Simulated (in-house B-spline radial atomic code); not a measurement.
**Run report: Pa⁸⁺, RPA and GW calculation**

Pa⁸⁺, configuration [Xe] 4f14 5d10 6s2 6p3. Computed at this level: RPA, second-order and SOSEX correlation energies and G0W0 (contour deformation) on a scalar-relativistic (spin-free one-electron X2C) mean field, all electrons, B-spline basis (in-house B-spline radial atomic code).

The input:
```
Z = 91
electrons = 83.0
configuration = [Xe] 4f14 5d10 6s2 6p3
hamiltonian = x2c
method = r2scan0
lmax = 9
rms_radius = 5.699522479557397
spin_polarised = True
box_radius = 7.7
intervals = 65
```

Launched within a batch (the task file carries these settings):
```bash
python <driver script> task.json out
```

The program writes its results to a structured record and prints no log; tables and figures of this report are taken from that record.

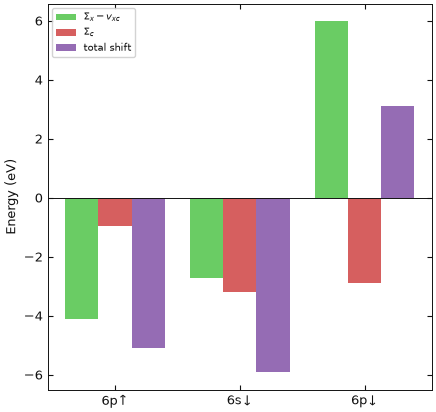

*Parts of the G₀W₀ correction to each level for Pa⁸⁺ ([Xe] 4f¹⁴ 5d¹⁰ 6s² 6p³). All-electron spherical atom, scalar X2C, r2SCAN0 start, no spin-orbit coupling, Breit or QED terms; computed with a B-spline radial code. The quasi-particle equation is solved at full frequency; levels of low quasi-particle weight Z are left out. Σ columns are in eV, and Σc holds an estimate for the angular momenta beyond the basis.*

G₀W₀ moves the highest occupied level, 6p↑, from −113.61 to −118.70 eV (renormalisation factor Z = 0.96). The empty level 6p↓ goes from −105.09 to −101.99 eV.

| Level | Mean field (eV) | Σx − vxc (eV) | Σc (eV) | Z | G₀W₀ (eV) |
| --- | --- | --- | --- | --- | --- |
| 6p↑ | −113.61 | −4.12 | −0.97 | 0.96 | −118.70 |
| 6s↓ | −136.95 | −2.73 | −3.19 | 0.97 | −142.87 |
| 6p↓ | −105.09 | 5.99 | −2.88 | 0.96 | −101.99 |

Results in brief:

| quantity | value |
| --- | --- |
| outcome | converged |
| mean-field total energy | −27200.45954 hartree |
| total energy with exact exchange alone | −27193.89674 hartree |
| exact exchange energy | −465.18901 hartree |
| RPA correlation, extrapolated in the angular momentum of the empty orbitals | −7.53747 hartree |
| RPA correlation, as summed | −7.32305 hartree |
| direct second-order term | −8.39975 hartree |
| second-order exchange term | 2.08249 hartree |
| SOSEX term | 1.98493 hartree |
| hardware | 1 CPU thread, shared host |
| wall time | 11 s |

Remarks:

To bear in mind: spin-orbit coupling, Breit and QED terms are absent.
